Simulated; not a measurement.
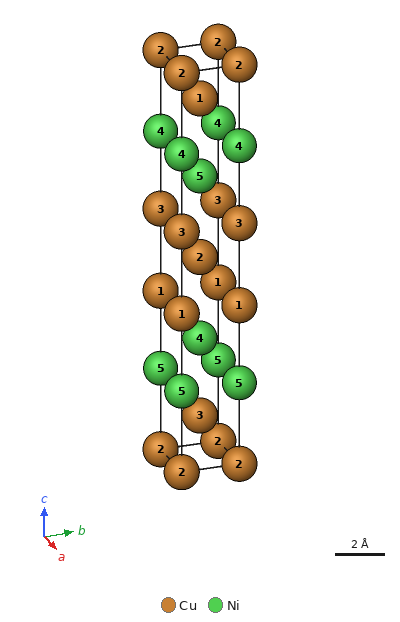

Fig. 1: The structure as given in the input (spheres-only view of the cell 2 times as large as that of the calculation, set on its symmetry axes, seen at an oblique angle; atoms are numbered from 1 in the order of the input).

# Single-point calculation, with input and output: Cu3Ni2

Cu3Ni2 (5 atoms in the cell), set up with DFT, PBE, plane waves, PAW.

The structure was made by a generator, so it may or may not be a known phase.

**The input**
```yaml
crystal:
  lattice:
    - [-1.2659391654, 1.2659391654, 8.9608479854]
    - [1.2659391654, -1.2659391654, 8.9608479854]
    - [1.2659391654, 1.2659391654, -8.9608479854]
  atoms:
    - { symbol: Cu, position: [0.3972244803, 0.3972244803, 0.0] }
    - { symbol: Cu, position: [0.0, 0.0, 0.0] }
    - { symbol: Cu, position: [0.6027755197, 0.6027755197, 0.0] }
    - { symbol: Ni, position: [0.7969961047, 0.7969961047, 0.0], spin: 0.5 }
    - { symbol: Ni, position: [0.2030038953, 0.2030038953, 0.0], spin: 0.5 }
basis:
  ecutwfc: 420
kpoints:
  mp_grid: { grid: [20, 20, 20] }
hamiltonian:
  xc: pbe
scf:
  occupations: { method: gaussian, width: 0.1 }
  max_iter: 50
output:
  forces: true
  eigenvalues: true
  stress: true
magnetization:
  spin_polarized: true
ecutwfc: 400
```

Command:
```bash
dft run input.yaml --threads 4 --pin off --max-ram 8192MiB --backend cpu --events-out ev --progress --plain --runs-dir out
```

**Output**
```
Error: YAML parse error: error: line 27 column 1: unknown field `ecutwfc`, expected one of crystal, accuracy, basis, kpoints, hamiltonian, magnetization, projection, total_charge, correlation, batch, efield, external_charges, scf, relax, neb, saddle, md, ramp, phonons, dielectric, real_time, elastic, magnetic_configurations, gw, evaluate, workflow, output, checkpoint, execution
  --> <input>:27:1
   |
25 | magnetization:
26 |   spin_polarized: true
27 | ecutwfc: 400
   | ^ unknown field `ecutwfc`, expected one of crystal, accuracy, basis, kpoints, hamiltonian, magnetization, projection, total_charge, correlation, batch, efield, external_charges, scf, relax, neb, saddle, md, ramp, phonons, dielectric, real_time, elastic, magnetic_configurations, gw, evaluate, workflow, output, checkpoint, execution
```

**Outcome**

| quantity | value |
| --- | --- |
| outcome | refused by the program |
| space group (tolerance 0.01 Å) | I4/mmm (139) |
| hardware | 4 threads of Intel Xeon @ 2.70GHz, 189 GiB of memory available, shared host |

**What went wrong**

The input was spoiled on purpose: a key of the basis section typed at the top level (`ecutwfc`). The program refused the input: “YAML parse error: error: line 27 column 1: unknown field `ecutwfc`, expected one of crystal, accuracy, basis, kpoints, hamiltonian, magnetization, projection, total_charge, correlation, batch, efield, external_charges, scf, relax, neb, saddle, md, ramp, phonons, dielectric, real_time, elastic, magnetic_configurations, …”

Timing: the run behind this (5 atoms in its input) lasted 0.03 s of wall time on 4 threads of Intel Xeon at 2.7 GHz. The machine was shared, so the time is rough. The program was a development build.
